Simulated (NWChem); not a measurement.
**Geometry relaxation of SiHBr (part 1 of 4)**

- system: SiHBr
- method: VSXC/3-21G, RKS (NWChem 7.3.0)

The atoms were displaced at random from an optimised geometry.

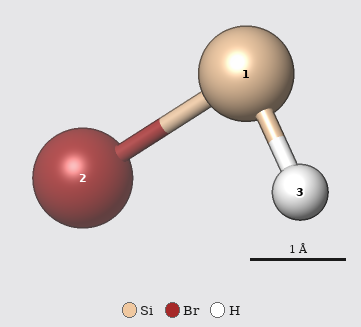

The input geometry (ball-and-stick view, seen at a tilt; atoms are numbered from 1 in the order of the input). Bond lengths as drawn: Br–Si 2.24 Å and H–Si 1.48 Å.

### Input file
```
start job
title "BrHSi VSXC"
memory 2200 mb

geometry noautosym
  zmatrix
    Si
    Br 1 r2
    H 1 r3 2 a3
  variables
    r2 2.237784
    r3 1.480767
    a3 92.08421
  end
end

basis spherical bse
  * library 3-21G
end

dft
  xc vs98
  grid coarse
  direct
  maxiter 150
  mulliken
  print low
end

driver
  maxiter 30
end

task dft optimize
```

Command:
```bash
nwchem job.nw > job.out
```

### Output
```
Northwest Computational Chemistry Package (NWChem) 7.3.0
             --------------------------------------------------------

           Job information
           ---------------

    nwchem branch   = 7.3.0
    use scalapack   = T
    input           = job.nw
    prefix          = job.
    data base       = ./job.db
    status          = startup
    nproc           =        1

           Memory information
           ------------------

    heap     =     72089598 doubles =      550.0 Mbytes
    stack    =     72089595 doubles =      550.0 Mbytes
    global   =    144179200 doubles =     1100.0 Mbytes (distinct from heap & stack)
    total    =    288358393 doubles =     2200.0 Mbytes
    verify   = yes
    hardfail = no

           Directory information
           ---------------------

  0 permanent = .
  0 scratch   = .

                                NWChem Input Module
                                -------------------

                                    BrHSi VSXC
                                    ----------

 Scaling coordinates for geometry "geometry" by  1.889725989
 (inverse scale =  0.529177249)

                             Geometry "geometry" -> ""
                             -------------------------

 Output coordinates in angstroms (scale by  1.889725989 to convert to a.u.)

  No.       Tag          Charge          X              Y              Z
 ---- ---------------- ---------- -------------- -------------- --------------
    1 Si                  14.0000    -0.02959575     0.00000000    -1.56537174
    2 Br                  35.0000    -0.02959575     0.00000000     0.67241226
    3 H                    1.0000     1.45019166     0.00000000    -1.61922473

      Atomic Mass
      -----------

      Si                27.976930
      Br                79.916500
      H                  1.007825

 Effective nuclear repulsion energy (a.u.)     127.6648690358

            Nuclear Dipole moment (a.u.)
            ----------------------------
        X                 Y               Z
 ---------------- ---------------- ----------------
     0.0000000000     0.0000000000     0.0000000000

                                Z-matrix (user)
                                --------

 Units are Angstrom for bonds and degrees for angles

      Type          Name      I     J     K     L     M      Value
      ----------- --------  ----- ----- ----- ----- ----- ----------
    1 Stretch      r2          2     1                       2.23778
    2 Stretch      r3          3     1                       1.48077
    3 Bend         a3          3     1     2                92.08421

            XYZ format geometry
            -------------------
     3
 geometry
 Si                   -0.02959575     0.00000000    -1.56537174
 Br                   -0.02959575     0.00000000     0.67241226
 H                     1.45019166     0.00000000    -1.61922473

 ==============================================================================
                                internuclear distances
 ------------------------------------------------------------------------------
       center one      |      center two      | atomic units |  angstroms
 ------------------------------------------------------------------------------
    2 Br               |   1 Si               |     4.22880  |     2.23778
    3 H                |   1 Si               |     2.79824  |     1.48077
 ------------------------------------------------------------------------------
                         number of included internuclear distances:          2
 ==============================================================================

 ==============================================================================
                                 internuclear angles
 ------------------------------------------------------------------------------
        center 1       |       center 2       |       center 3       |  degrees
 ------------------------------------------------------------------------------
    2 Br               |   1 Si               |   3 H                |    92.08
 ------------------------------------------------------------------------------
                            number of included internuclear angles:          1
 ==============================================================================

 Summary of "ao basis" -> "" (spherical)
 ------------------------------------------------------------------------------
       Tag                 Description            Shells   Functions and Types
 ---------------- ------------------------------  ------  ---------------------
 *                           3-21G                    on all atoms

                           NWChem Geometry Optimization
                           ----------------------------

                                    BrHSi VSXC

  no constraints, skipping    0.0000000000000000
 maximum gradient threshold         (gmax) =   0.000450
 rms gradient threshold             (grms) =   0.000300
 maximum cartesian step threshold   (xmax) =   0.001800
 rms cartesian step threshold       (xrms) =   0.001200
 fixed trust radius                (trust) =   0.300000
 maximum step size to saddle      (sadstp) =   0.100000
 energy precision                  (eprec) =   5.0D-06
 maximum number of steps          (nptopt) =   30
 initial hessian option           (inhess) =    0
 line search option               (linopt) =    1
 hessian update option            (modupd) =    1
 saddle point option              (modsad) =    0
 initial eigen-mode to follow     (moddir) =    0
 initial variable to follow       (vardir) =    0
 follow first negative mode     (firstneg) =    T
 apply conjugacy                    (opcg) =    F
 source of zmatrix                         =   user

          -------------------
          Energy Minimization
          -------------------

 Names of Z-matrix variables
    1 r2           2 r3           3 a3

 Variables with the same non-blank name are constrained to be equal

 Using diagonal initial Hessian
 Scaling for Hessian diagonals: bonds = 1.00  angles = 0.25  torsions = 0.10

          --------
          Step   0
          --------

                         Geometry "geometry" -> "geometry"
                         ---------------------------------

 Output coordinates in angstroms (scale by  1.889725989 to convert to a.u.)

  No.       Tag          Charge          X              Y              Z
 ---- ---------------- ---------- -------------- -------------- --------------
    1 Si                  14.0000    -0.02959575     0.00000000    -1.56537174
    2 Br                  35.0000    -0.02959575     0.00000000     0.67241226
    3 H                    1.0000     1.45019166     0.00000000    -1.61922473

      Atomic Mass
      -----------

      Si                27.976930
      Br                79.916500
      H                  1.007825

 Effective nuclear repulsion energy (a.u.)     127.6648690358

            Nuclear Dipole moment (a.u.)
            ----------------------------
        X                 Y               Z
 ---------------- ---------------- ----------------
     0.0000000000     0.0000000000     0.0000000000

                                 NWChem DFT Module
                                 -----------------

                                    BrHSi VSXC

                      Basis "ao basis" -> "ao basis" (spherical)
                      -----
  [basis functions not shown]

 Summary of "ao basis" -> "ao basis" (spherical)
 ------------------------------------------------------------------------------
       Tag                 Description            Shells   Functions and Types
 ---------------- ------------------------------  ------  ---------------------
 Si                          3-21G                   7       13   4s3p
 Br                          3-21G                  10       22   5s4p1d
 H                           3-21G                   2        2   2s

  Caching 1-el integrals
   Time after variat. SCF:      0.1

     ---------------------------------------------
      Total Density - Mulliken Population Analysis
     ---------------------------------------------

    Atom       Charge   Shell Charges
 -----------   ------   -------------------------------------------------------
    1 Si  14    13.28   2.00  1.98  5.85  0.83  0.93  1.01  0.68
    2 Br  35    35.50   2.00  2.00  5.99  2.00  5.97  0.77  2.38  1.22  3.17 10.00
    3 H    1     1.22   0.43  0.79
   Time prior to 1st pass:      0.1

           Memory utilization after 1st SCF pass:
           Heap Space remaining (MW):       38.25            38250030
          Stack Space remaining (MW):       72.09            72089236

   convergence    iter        energy       DeltaE   RMS-Dens  Diis-err    time
 ---------------- ----- ----------------- --------- --------- ---------  ------
 d= 0,ls=0.0,diis     1  -2851.4370572555 -2.98D+03  3.37D-02  2.20D-01     0.2
 d= 0,ls=0.0,diis     2  -2851.3287678963  1.08D-01  2.78D-02  6.35D-01     0.3
 d= 0,ls=0.0,diis     3  -2851.4639080719 -1.35D-01  8.14D-03  3.87D-02     0.4
 d= 0,ls=0.0,diis     4  -2851.4724253376 -8.52D-03  2.22D-03  1.71D-03     0.5
 d= 0,ls=0.0,diis     5  -2851.4726348695 -2.10D-04  6.19D-04  8.66D-05     0.6
  Resetting Diis
 d= 0,ls=0.0,diis     6  -2851.4726586657 -2.38D-05  9.85D-05  4.08D-06     0.7
 d= 0,ls=0.0,diis     7  -2851.4726598971 -1.23D-06  3.77D-06  2.03D-09     0.8
 d= 0,ls=0.0,diis     8  -2851.4726598969  2.41D-10  2.35D-06  3.59D-09     0.9

         Total DFT energy =    -2851.472659896895
      One electron energy =    -4225.503729947359
           Coulomb energy =     1360.198934710808
    Exchange-Corr. energy =     -113.832733696193
 Nuclear repulsion energy =      127.664869035848

 Numeric. integr. density =       49.999986223416

     Total iterative time =      0.8s

     ---------------------------------------------
      Total Density - Mulliken Population Analysis
     ---------------------------------------------

    Atom       Charge   Shell Charges
 -----------   ------   -------------------------------------------------------
    1 Si  14    13.63   2.00  1.98  5.85  0.88  1.27  1.01  0.63
    2 Br  35    35.24   2.00  2.00  5.99  2.00  5.96  0.81  2.41  1.22  2.86 10.00
    3 H    1     1.13   0.46  0.67

     -------------------------------------------
      Total Density - Lowdin Population Analysis
     -------------------------------------------

    Atom       Charge   Shell Charges
 -----------   ------   -------------------------------------------------------
    1 Si  14    13.84   2.00  1.98  5.78  0.86  1.26  0.89  1.07
    2 Br  35    35.06   2.00  1.99  5.99  2.00  5.80  0.91  2.49  0.98  2.91 10.00
    3 H    1     1.10   0.48  0.63

                         DFT ENERGY GRADIENTS

    atom               coordinates                        gradient
                 x          y          z           x          y          z
   1 Si     -0.055928   0.000000  -2.958124    0.018501  -0.000000   0.032601
   2 Br     -0.055928   0.000000   1.270675    0.002237   0.000000  -0.036563
   3 H       2.740465   0.000000  -3.059891   -0.020738  -0.000000   0.003962

  no constraints, skipping    0.0000000000000000

@ ---- ---------------- -------- -------- -------- -------- -------- --------
@    0   -2851.47265990  0.0D+00  0.03659  0.02447  0.00000  0.00000      1.3

                                Z-matrix (user)
                                --------

 Units are Angstrom for bonds and degrees for angles

      Type          Name      I     J     K     L     M      Value     Gradient
      ----------- --------  ----- ----- ----- ----- ----- ---------- ----------
    1 Stretch      r2          2     1                       2.23778   -0.03659
    2 Stretch      r3          3     1                       1.48077   -0.02083
    3 Bend         a3          3     1     2                92.08421   -0.00483

  no constraints, skipping    0.0000000000000000
  no constraints, skipping    0.0000000000000000
  no constraints, skipping    0.0000000000000000
  no constraints, skipping    0.0000000000000000

                                 NWChem DFT Module
                                 -----------------

                                    BrHSi VSXC

  Caching 1-el integrals
   Time after variat. SCF:      1.3

     ---------------------------------------------
      Total Density - Mulliken Population Analysis
     ---------------------------------------------

    Atom       Charge   Shell Charges
 -----------   ------   -------------------------------------------------------
    1 Si  14    13.62   2.00  1.98  5.85  0.88  1.26  1.01  0.63
    2 Br  35    35.25   2.00  2.00  5.99  2.00  5.96  0.81  2.40  1.22  2.86 10.00
    3 H    1     1.13   0.45  0.68
   Time prior to 1st pass:      1.3

           Memory utilization after 1st SCF pass:
           Heap Space remaining (MW):       38.25            38250030
          Stack Space remaining (MW):       72.09            72089236

   convergence    iter        energy       DeltaE   RMS-Dens  Diis-err    time
 ---------------- ----- ----------------- --------- --------- ---------  ------
 d= 0,ls=0.0,diis     1  -2851.4760667900 -2.98D+03  2.32D-03  4.61D-03     1.4
 d= 0,ls=0.0,diis     2  -2851.4763926919 -3.26D-04  7.63D-04  4.70D-05     1.5
 d= 0,ls=0.0,diis     3  -2851.4763897492  2.94D-06  4.34D-04  5.81D-05     1.6
 d= 0,ls=0.0,diis     4  -2851.4764051652 -1.54D-05  1.20D-04  1.19D-05     1.7
 d= 0,ls=0.0,diis     5  -2851.4764077137 -2.55D-06  2.50D-05  2.80D-07     1.8
 d= 0,ls=0.0,diis     6  -2851.4764077890 -7.52D-08  1.60D-06  1.24D-09     1.9

         Total DFT energy =    -2851.476407788955
      One electron energy =    -4220.147688652374
           Coulomb energy =     1357.537604465469
    Exchange-Corr. energy =     -113.812295804750
 Nuclear repulsion energy =      124.945972202700

 Numeric. integr. density =       50.000012970551

     Total iterative time =      0.6s

     ---------------------------------------------
      Total Density - Mulliken Population Analysis
     ---------------------------------------------

    Atom       Charge   Shell Charges
 -----------   ------   -------------------------------------------------------
    1 Si  14    13.63   2.00  1.98  5.85  0.89  1.24  1.01  0.66
    2 Br  35    35.24   2.00  2.00  5.99  2.00  5.96  0.81  2.39  1.22  2.87 10.00
    3 H    1     1.13   0.45  0.68

     -------------------------------------------
      Total Density - Lowdin Population Analysis
     -------------------------------------------

    Atom       Charge   Shell Charges
 -----------   ------   -------------------------------------------------------
    1 Si  14    13.83   2.00  1.98  5.77  0.87  1.23  0.90  1.08
    2 Br  35    35.07   2.00  1.99  5.99  2.00  5.80  0.91  2.48  0.98  2.93 10.00
    3 H    1     1.10   0.46  0.63
 Line search:
     step= 1.00 grad=-4.8D-03 hess= 1.0D-03 energy=  -2851.476408 mode=downhill
 new step= 2.29                   predicted energy=  -2851.478145
  no constraints, skipping    0.0000000000000000
  no constraints, skipping    0.0000000000000000
  no constraints, skipping    0.0000000000000000
  no constraints, skipping    0.0000000000000000
  no constraints, skipping    0.0000000000000000

          --------
          Step   1
          --------

                         Geometry "geometry" -> "geometry"
                         ---------------------------------

 Output coordinates in angstroms (scale by  1.889725989 to convert to a.u.)

  No.       Tag          Charge          X              Y              Z
 ---- ---------------- ---------- -------------- -------------- --------------
    1 Si                  14.0000    -0.03106230     0.00000000    -1.56991778
    2 Br                  35.0000    -0.09221916     0.00000000     0.77393473
    3 H                    1.0000     1.51428162     0.00000000    -1.71620116

      Atomic Mass
      -----------

      Si                27.976930
      Br                79.916500
      H                  1.007825
```

The NWChem run behind this (3 atoms in its input) took 8.4 s on one thread of Intel Xeon Platinum 8581C (Emerald Rapids). The host was shared with other jobs.
